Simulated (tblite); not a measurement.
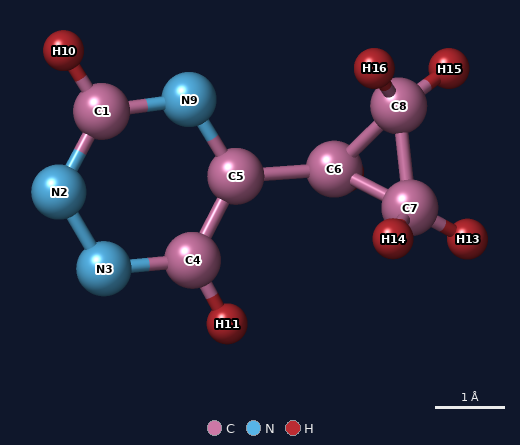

This is the input geometry for a relaxation of C6H7N3. A ball-and-stick model, seen at a tilt.

Theory: GFN2-xTB geometry optimisation, gas phase in tblite 0.8.0.

```xyz
16

C     2.5447    0.7138    0.4228
N     3.1520   -0.3029   -0.2049
N     2.4217   -1.3509   -0.6124
C     1.0818   -1.2976   -0.4041
C     0.4688   -0.2381    0.2471
C    -1.0240   -0.2208    0.4836
C    -1.9810   -0.1401   -0.6811
C    -1.8080    1.0444    0.2322
N     1.2231    0.8024    0.6688
H     3.1561    1.5370    0.7566
H     0.5184   -2.1628   -0.7493
H    -1.3467   -0.8102    1.3447
H    -2.9114   -0.7040   -0.5993
H    -1.5854   -0.0593   -1.6877
H    -2.6206    1.2869    0.9176
H    -1.2969    1.9111   -0.1461
```

Q: What does the optimiser find from here?

A: The atom that moves furthest after the best rigid fit is H11 (1.36 Å). By element the largest moves are H 1.36 Å, N 0.90 Å, C 0.76 Å. Some distances before and after: C5–C6 1.512 → 1.462 Å, N3–C4 1.357 → 1.314 Å, N2–N3 1.341 → 1.307 Å, C1–N2 1.340 → 1.316 Å. Bond angles that change, for instance: C6–C8–H16 119.2° → 116.3°, C6–C7–H14 119.3° → 116.5°, C8–C6–H12 115.5° → 117.9°. Among other motions, torsion angles change about C5–C6 by about 80°. The energy falls by 0.348 eV in 100 geometry steps. The run took 0.6 s on 1 thread of Arm Neoverse V1, with other jobs on the host.

The structure at the end:

```xyz
16

C     2.3221    0.7605   -0.2303
N     3.0858   -0.2894   -0.0127
N     2.5115   -1.4307    0.2640
C     1.2004   -1.4995    0.3157
C     0.3973   -0.3672    0.0787
C    -1.0627   -0.4184    0.1270
C    -1.8493    0.4555   -0.8249
C    -1.8141    0.7989    0.6180
N     0.9967    0.7871   -0.2000
H     2.8253    1.6919   -0.4547
H     0.7788   -2.4668    0.5488
H    -1.4665   -1.3938    0.3669
H    -2.7522    0.0408   -1.2456
H    -1.2753    1.0674   -1.5030
H    -2.6927    0.6304    1.2214
H    -1.2124    1.6422    0.9191
```

After the run, drawn alike:

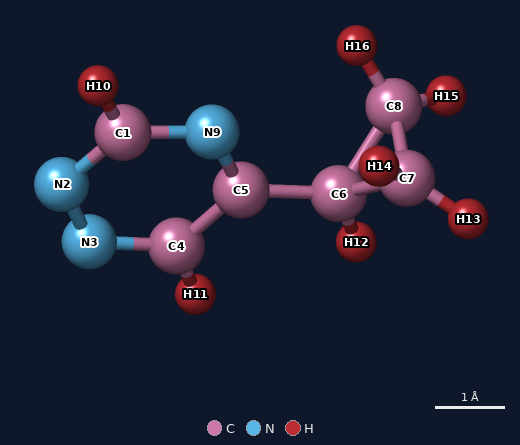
